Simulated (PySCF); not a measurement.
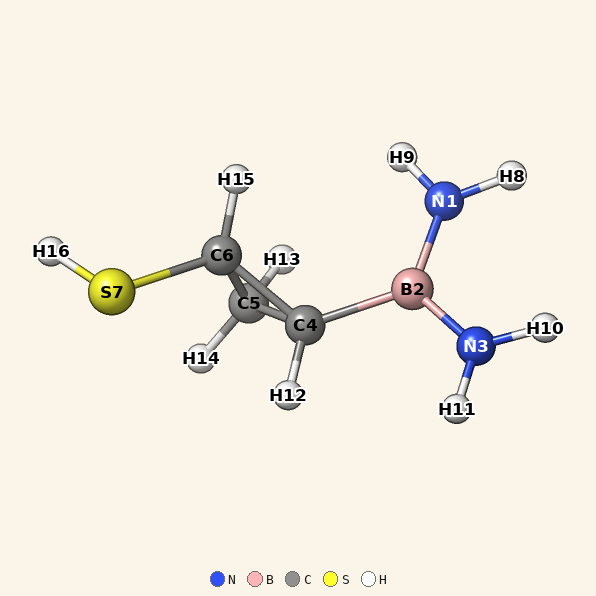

The geometry was computed by an optimisation with GFN2-xTB. No frequency run is at hand to confirm it as a minimum. Method: B3LYP/pcJ-1 indirect spin-spin coupling, non-relativistic, gas phase (PySCF 2.14.0). Isotopes: 11B, 13C, 1H, 15N, 33S.

Give the spin–spin coupling constants of these pairs, with the number of bonds between them: N1/H8, N1/H9, N3/C4, B2/H14, B2/H15, N3/H9, N3/H12.

```json
{"pair": "N1, H8", "bonds apart": "1", "J (Hz)": "−84.9"}
{"pair": "N1, H9", "bonds apart": "1", "J (Hz)": "−86.9"}
{"pair": "N3, C4", "bonds apart": "2", "J (Hz)": "−5.8"}
{"pair": "B2, H14", "bonds apart": "3", "J (Hz)": "3.3"}
{"pair": "B2, H15", "bonds apart": "3", "J (Hz)": "4.2"}
{"pair": "N3, H9", "bonds apart": "3", "J (Hz)": "−5.0"}
{"pair": "N3, H12", "bonds apart": "3", "J (Hz)": "−1.8"}
```

The geometry is semi-empirical. Around B such bond lengths and angles can be off by a tenth of an ångström or more and by several degrees, and values that hang on the shape move with them.

Cost: the B3LYP/pcJ-1 indirect spin-spin coupling run behind this (16 atoms in its input) took 2.7 min (wall time) on one thread of Arm Neoverse N1, with a peak memory of 1.2 GiB. The host was shared with other jobs, which can slow a run.
